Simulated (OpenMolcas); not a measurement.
# A workflow on C12H18 (hexamethylbenzene)

We compute a single-point energy (singlet C12H18, HF/ANO-RCC-MB), then a single-point energy (singlet C12H18, CASSCF(6,6)/ANO-RCC-VDZ), then a single-point energy (singlet C12H18, CASPT2(6,6)/ANO-RCC-VDZ), then a single-point energy (doublet [C12H18]+, CASPT2(5,6)/ANO-RCC-VDZ) of C12H18. 

Program for the calculation: OpenMolcas 26.06.

### Step 1. The system as given

The species is C12H18 (30 atoms), meant as a singlet with charge 0. As SMILES, `Cc1c(C)c(C)c(C)c(C)c1C`. The shape is that of a GFN2-xTB optimisation.

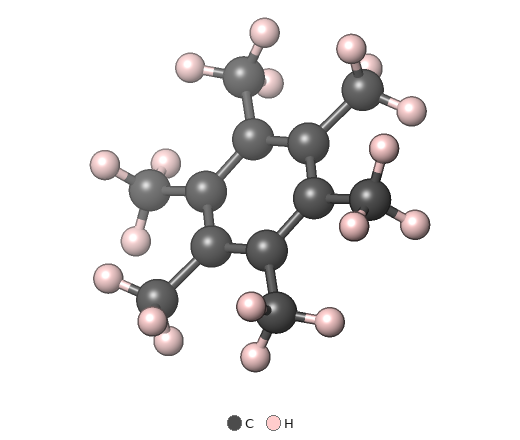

The structure, seen from a chosen angle (carbon dark grey, hydrogen pink).

### Step 2. The energy at HF/ANO-RCC-MB (DKH2) (run 1)

Input file step1.input:

```
* C12H18 Hartree-Fock
>>> EXPORT MOLCAS_PRINT=2

&gateway
 coord
 30
 bohr
 C     -3.16497001    -4.46791727    -0.24866906
 C     -1.52931756    -2.13990697    -0.19131587
 C     -2.61984071     0.22994187     0.19813778
 C     -5.45206774     0.50051286     0.26129243
 C     -1.08491067     2.35794357     0.46619543
 C     -2.24172541     4.87536112     1.11631791
 C      1.52929866     2.13947233     0.19180720
 C      3.16497001     4.46765271     0.24968951
 C      2.61980292    -0.23009305    -0.19827006
 C      5.45197325    -0.49960579    -0.26401364
 C      1.08475949    -2.35830261    -0.46538285
 C      2.24166872    -4.87604142    -1.11450378
 H     -3.79336063    -4.88919392    -2.16700564
 H     -4.82416844    -4.22058992     0.93433729
 H     -2.13794165    -6.09540610     0.46608205
 H     -6.17776037     0.29026193     2.18004475
 H     -6.02236819     2.34108721    -0.44661787
 H     -6.34418855    -0.91732975    -0.92528550
 H     -0.94149935     6.00594647     2.23239016
 H     -2.72551420     5.93430695    -0.58581510
 H     -3.94911186     4.62569051     2.22819497
 H      2.13686451     6.09597302    -0.46103648
 H      4.82186297     4.22272531    -0.93685062
 H      3.79664876     4.88605697     2.16753476
 H      6.34447200     0.91659276     0.92420836
 H      6.17609741    -0.28566990    -2.18297382
 H      6.02433350    -2.34087934     0.44034398
 H      3.94746780    -4.62693772    -2.22891307
 H      2.72785746    -5.93334319     0.58793159
 H      0.94070566    -6.00828973    -2.22783592
 basis
 ANO-RCC-MB
 group
 NoSym

&seward

&scf
 prorbitals
 0
```

Command:

```
$ export MOLCAS_MEM=1860
$ pymolcas step1.input > step1.log
```

Log:

```text
--- Start Module: gateway ---
[...]
--- Stop Module: gateway /rc=_RC_ALL_IS_WELL_ ---
--- Start Module: seward ---
[...]
      Basis functions           78
--- Stop Module: seward /rc=_RC_ALL_IS_WELL_ ---
[...]
--- Start Module: scf ---
[...]
       Convergence after   9 Iterations
[...]
::    Total SCF energy                               -464.5687382567
[...]
      Total spin, S                                     0.0000000000
[...]
      Total electronic charge=   90.000000
      Total            charge=   -0.000000
[...]
      Dipole Moment (debye):
      Origin of the operator (angstrom)=   -0.0000   -0.0000    0.0000
                   X=  2.5522E-05               Y=  3.7923E-04               Z= -4.0824E-04           Total=  5.5779E-04
      Quadrupole Moment (debye*angstrom):
[...]
--- Stop Module: scf /rc=_RC_ALL_IS_WELL_ ---
[...]
```

It took 51 s on 1 thread of Arm Neoverse V1, shared host; peak memory 0.47 GiB.

### Step 3. A single-point energy at CASSCF(6,6)/ANO-RCC-VDZ (DKH2, RICD fitting) (run 2)

Input file step2.inp:

```
&GATEWAY
  Coord
  30
  bohr
  C     -3.16497001    -4.46791727    -0.24866906
  C     -1.52931756    -2.13990697    -0.19131587
  C     -2.61984071     0.22994187     0.19813778
  C     -5.45206774     0.50051286     0.26129243
  C     -1.08491067     2.35794357     0.46619543
  C     -2.24172541     4.87536112     1.11631791
  C      1.52929866     2.13947233     0.19180720
  C      3.16497001     4.46765271     0.24968951
  C      2.61980292    -0.23009305    -0.19827006
  C      5.45197325    -0.49960579    -0.26401364
  C      1.08475949    -2.35830261    -0.46538285
  C      2.24166872    -4.87604142    -1.11450378
  H     -3.79336063    -4.88919392    -2.16700564
  H     -4.82416844    -4.22058992     0.93433729
  H     -2.13794165    -6.09540610     0.46608205
  H     -6.17776037     0.29026193     2.18004475
  H     -6.02236819     2.34108721    -0.44661787
  H     -6.34418855    -0.91732975    -0.92528550
  H     -0.94149935     6.00594647     2.23239016
  H     -2.72551420     5.93430695    -0.58581510
  H     -3.94911186     4.62569051     2.22819497
  H      2.13686451     6.09597302    -0.46103648
  H      4.82186297     4.22272531    -0.93685062
  H      3.79664876     4.88605697     2.16753476
  H      6.34447200     0.91659276     0.92420836
  H      6.17609741    -0.28566990    -2.18297382
  H      6.02433350    -2.34087934     0.44034398
  H      3.94746780    -4.62693772    -2.22891307
  H      2.72785746    -5.93334319     0.58793159
  H      0.94070566    -6.00828973    -2.22783592
  Basis=ANO-RCC-MB
  Group=NoSym

&SEWARD

&RASSCF
  FileOrb=$CurrDir/step1.ScfOrb
  Spin=1
  Nactel=6 0 0
  Inactive=42
  Ras2=6
  OrbListing=Nothing
>>> COPY $Project.RunFile RUNFIL1
>>> COPY $Project.RasOrb INPORB

&GATEWAY
  Coord
  30
  bohr
  C     -3.16497001    -4.46791727    -0.24866906
  C     -1.52931756    -2.13990697    -0.19131587
  C     -2.61984071     0.22994187     0.19813778
  C     -5.45206774     0.50051286     0.26129243
  C     -1.08491067     2.35794357     0.46619543
  C     -2.24172541     4.87536112     1.11631791
  C      1.52929866     2.13947233     0.19180720
  C      3.16497001     4.46765271     0.24968951
  C      2.61980292    -0.23009305    -0.19827006
  C      5.45197325    -0.49960579    -0.26401364
  C      1.08475949    -2.35830261    -0.46538285
  C      2.24166872    -4.87604142    -1.11450378
  H     -3.79336063    -4.88919392    -2.16700564
  H     -4.82416844    -4.22058992     0.93433729
  H     -2.13794165    -6.09540610     0.46608205
  H     -6.17776037     0.29026193     2.18004475
  H     -6.02236819     2.34108721    -0.44661787
  H     -6.34418855    -0.91732975    -0.92528550
  H     -0.94149935     6.00594647     2.23239016
  H     -2.72551420     5.93430695    -0.58581510
  H     -3.94911186     4.62569051     2.22819497
  H      2.13686451     6.09597302    -0.46103648
  H      4.82186297     4.22272531    -0.93685062
  H      3.79664876     4.88605697     2.16753476
  H      6.34447200     0.91659276     0.92420836
  H      6.17609741    -0.28566990    -2.18297382
  H      6.02433350    -2.34087934     0.44034398
  H      3.94746780    -4.62693772    -2.22891307
  H      2.72785746    -5.93334319     0.58793159
  H      0.94070566    -6.00828973    -2.22783592
  Basis=ANO-RCC-VDZ
  Group=NoSym
  RICD

&SEWARD
>>> COPY $Project.RunFile RUNFIL2

&EXPBAS

&RASSCF
  FileOrb=$Project.ExpOrb
  Spin=1
  Nactel=6 0 0
  Inactive=42
  Ras2=6
  OrbListing=Nothing
  OrbAppear=Compact
```

Command:

```
$ export MOLCAS_MEM=1860
$ pymolcas step2.inp > step2.log
```

Log:

```text
--- Start Module: gateway ---
[...]
--- Stop Module: gateway /rc=_RC_ALL_IS_WELL_ ---
[...]
      Basis functions           78
[...]
      Number of active orbitals                  6
[...]
      Spin quantum number                      0.0
[...]
      Active orbitals                            6
[...]
      Number of CSFs                           175
[...]
      Number of root(s) required                 1
[...]
      Convergence after 10 iterations
[...]
      printout of CI-coefficients larger than  0.05 for root  1
      energy=    -464.656355
      conf/sym  111111     Coeff  Weight
             1  222000  -0.92832 0.86178
            11  220200   0.16321 0.02664
            18  2udud0   0.13500 0.01823
            26  u2du0d  -0.12114 0.01467
            31  202020   0.16318 0.02663
            39  ud20ud  -0.12113 0.01467
[...]
      Natural orbitals and occupation numbers for root  1
      sym 1:   1.952951   1.879816   1.879796   0.120548   0.120529   0.046360
      ************************************************************************************************************************
      *                                                    Final results                                                     *
[...]
::    RASSCF root number  1 Total energy:   -464.65635480
[...]
      Basis functions          144
[...]
--- Start Module: expbas ---
[...]
--- Stop Module: expbas /rc=_RC_ALL_IS_WELL_ ---
--- Start Module: rasscf ---
[...]
      Convergence after  9 iterations
[...]
      Natural orbitals and occupation numbers for root  1
      sym 1:   1.958443   1.896418   1.896395   0.104570   0.104547   0.039626
      ************************************************************************************************************************
      *                                                    Final results                                                     *
[...]
::    RASSCF root number  1 Total energy:   -465.05691619
[...]
      Total electronic charge=   90.000000
      Total            charge=   -0.000000
[...]
      Dipole Moment (debye):
      Origin of the operator (angstrom)=   -0.0000   -0.0000    0.0000
                   X= -9.8423E-05               Y=  2.9785E-04               Z= -4.7205E-04           Total=  5.6678E-04
      Quadrupole Moment (debye*angstrom):
[...]
--- Stop Module: rasscf /rc=_RC_ALL_IS_WELL_ ---
[...]
```

Run time: 69 s. Hardware: 1 thread of Arm Neoverse V1, shared host; peak memory 0.47 GiB.

Run 3 isn't shown in full; the table further down has it.

### Step 4. The doublet cation: the energy at CASPT2(5,6)/ANO-RCC-VDZ (DKH2, RICD fitting, ipea shift 0.25 Eh, pt2 variant SS) (run 4)

Input file step4.input:

```
&GATEWAY
Coord
30
angstrom
C       -1.674830      -2.364320      -0.131590
C       -0.809280      -1.132390      -0.101240
C       -1.386360       0.121680       0.104850
C       -2.885110       0.264860       0.138270
C       -0.574110       1.247770       0.246700
C       -1.186270       2.579930       0.590730
C        0.809270       1.132160       0.101500
C        1.674830       2.364180       0.132130
C        1.386340      -0.121760      -0.104920
C        2.885060      -0.264380      -0.139710
C        0.574030      -1.247960      -0.246270
C        1.186240      -2.580290      -0.589770
H       -2.007360      -2.587250      -1.146730
H       -2.552840      -2.233440       0.494430
H       -1.131350      -3.225550       0.246640
H       -3.269130       0.153600       1.153630
H       -3.186900       1.238850      -0.236340
H       -3.357200      -0.485430      -0.489640
H       -0.498220       3.178210       1.181330
H       -1.442280       3.140300      -0.310000
H       -2.089780       2.447810       1.179110
H        1.130780       3.225850      -0.243970
H        2.551620       2.234570      -0.495760
H        2.009100       2.585590       1.147010
H        3.357350       0.485040       0.489070
H        3.268250      -0.151170      -1.155180
H        3.187940      -1.238740       0.233020
H        2.088910      -2.448470      -1.179490
H        1.443520      -3.139790       0.311120
H        0.497800      -3.179450      -1.178920
Basis
ANO-RCC-VDZ
Group
NoSym
RICD
&SEWARD
&RASSCF
FileOrb
$CurrDir/step2.RasOrb
Spin
2
Nactel
5 0 0
Inactive
42
Ras2
6
OrbListing
Nothing
OrbAppear
Compact
&CASPT2
Imaginary
0.2
```

Command:

```
$ export MOLCAS_MEM=1860
$ pymolcas step4.input > step4.log
```

Log:

```text
--- Start Module: gateway ---
[...]
--- Stop Module: gateway /rc=_RC_ALL_IS_WELL_ ---
[...]
      Basis functions          144
[...]
--- Start Module: rasscf ---
[...]
      Number of active orbitals                  6
[...]
      Spin quantum number                      0.5
[...]
      Active orbitals                            6
[...]
      Number of CSFs                           210
[...]
      Number of root(s) required                 1
[...]
      Convergence after 46 iterations
[...]
      printout of CI-coefficients larger than  0.05 for root  1
      energy=    -464.785962
      conf/sym  111111     Coeff  Weight
             1  22u000   0.95143 0.90522
            10  u2du00  -0.11298 0.01277
            15  20200u  -0.07458 0.00556
            17  ud20u0   0.11275 0.01271
            25  u2ud00  -0.06534 0.00427
            29  uu20d0   0.05305 0.00281
[...]
      Natural orbitals and occupation numbers for root  1
      sym 1:   1.932430   1.904078   1.009861   0.044101   0.079006   0.030526
      ************************************************************************************************************************
      *                                                    Final results                                                     *
[...]
::    RASSCF root number  1 Total energy:   -464.78596232
[...]
      Total electronic charge=   89.000000
      Total            charge=    1.000000
[...]
      Dipole Moment (debye):
      Origin of the operator (angstrom)=   -0.0000   -0.0000    0.0000
                   X=  3.9166E-04               Y= -2.5830E-04               Z= -4.7063E-04           Total=  6.6454E-04
      Center of Charge (angstrom)
[...]
--- Stop Module: rasscf /rc=_RC_ALL_IS_WELL_ ---
[...]
--- Start Module: caspt2 ---
[...]
      E2 (Variational):          -1.0045107669
      Total energy:            -465.7904730861
[...]
      Reference weight:           0.72689
[...]
::    CASPT2 Root  1     Total energy:   -465.79047309
[...]
--- Stop Module: caspt2 /rc=_RC_ALL_IS_WELL_ ---
[...]
```

Run time: 56 s. Hardware: 1 thread of Arm Neoverse V1, shared host; peak memory 0.13 GiB.

### Step 5. All runs side by side

| run | level | integral approximation | active rule | partner | energy (Eh) | dipole moment (D) of the reference | wall time |
| --- | --- | --- | --- | --- | --- | --- | --- |
| 1 | HF/ANO-RCC-MB (DKH2) | none | – | base | -464.568738 | 0.00 | 51 s |
| 2 | CASSCF(6,6)/ANO-RCC-VDZ (DKH2, RICD fitting) | RICD | frontier window | base | -465.056916 | 0.00 | 69 s |
| 3 | CASPT2(6,6)/ANO-RCC-VDZ (DKH2, RICD fitting, ipea shift 0.25 Eh, pt2 variant SS) | RICD | frontier window | base | -466.070372 | 0.00 | 23 s |
| 4 | CASPT2(5,6)/ANO-RCC-VDZ (DKH2, RICD fitting, ipea shift 0.25 Eh, pt2 variant SS) | RICD | frontier window | cation | – | – | 56 s |

### Step 6. Outcome

| quantity | value |
| --- | --- |
| run 3, CASPT2(6,6)/ANO-RCC-VDZ: total energy | -466.07037 Eh |
| run 3, CASPT2(6,6)/ANO-RCC-VDZ: dipole moment (CASSCF density) | 0.00 D |

In run 1 the basis is minimal, so the values are rough. All runs together took 3.3 min, the longest 69 s. 1 of the 4 runs ended normally but are set aside, since settings or state are in doubt.
